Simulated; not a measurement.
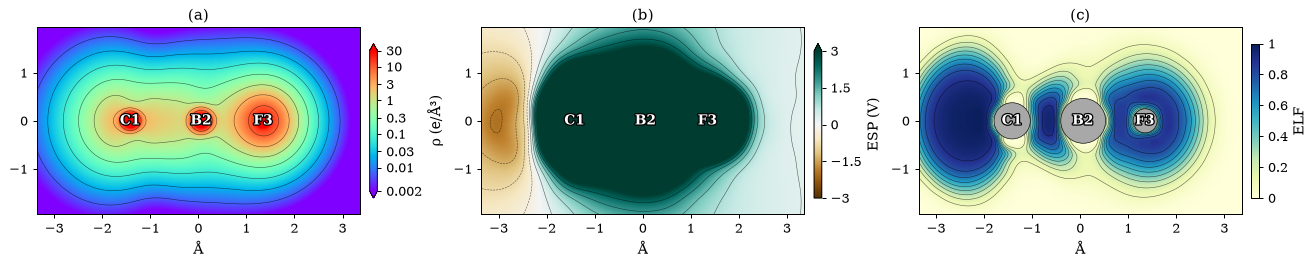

*CBF (SMILES [C+]#[B-]F). (a) electron density; (b) molecular electrostatic potential; (c) ELF on a plane that holds the molecular axis. Grey discs cover the atomic cores in the ELF map.*

Geometry: B3LYP/6-31G*.

These are results of an electronic-structure code, isolated molecule in a Gaussian basis; Kohn-Sham density functional theory, functional PBE0, not measurements.

Q: What does the map show?

A: Atoms in the plane: C, B and F.
B–F (1.29 Å): ρ at the midpoint is about 2.4 e/Å³; the ELF peaks at about 0.85 between the atoms, as expected for a polar covalent bond.
C–B (1.48 Å): the density is about 1.6 e/Å³ at the midpoint; the ELF peaks at about 0.95 between the atoms, as expected for a covalent bond.
The ELF also peaks beside F3 and C1, away from the bonds: lone-pair regions.
Outside the dense part of the molecule the potential is most negative (−2.0 V) near C1.

Time and hardware: the run behind this (3 atoms in its input) took 4.5 s of wall time on one thread of AMD EPYC (Zen 3). The host was shared, and the program was a development build.
